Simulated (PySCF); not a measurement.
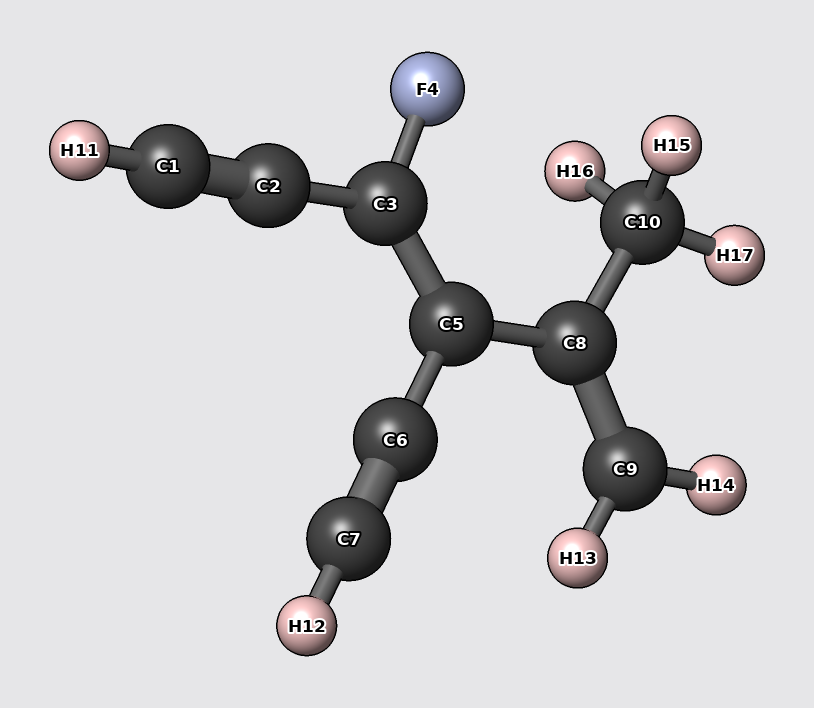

The thickness of each stick grows with its Mayer bond order. The computed structure is the end point of a PBE0-D3(BJ)/def2-SVP optimisation. No frequency run is at hand to confirm it as a minimum. Computed with PBE0/pcSseg-1 in benzene (IEF-PCM) (PySCF 2.14.0).

List the Mayer bond orders of C1–C2, C2–C3, C3–F4, C3–C5, C5–C6, C5–C8, C6–C7, C8–C9, C8–C10 (bonds between heavy atoms, one of each equivalent set). Atoms whose distances differ by more than 0.02 Å in this geometry are listed apart.

```
  bond  Mayer order  length (Å)
 C1–C2         2.30       1.213
 C2–C3         1.05       1.418
 C3–F4         0.94       1.334
 C3–C5         1.60       1.365
 C5–C6         0.99       1.428
 C5–C8         1.03       1.479
 C6–C7         2.29       1.213
 C8–C9         1.96       1.345
C8–C10         1.08       1.503
```

Cost: the PBE0/pcSseg-1 NMR shielding run behind this (17 atoms in its input) took 65 s on one thread (processor not recorded).
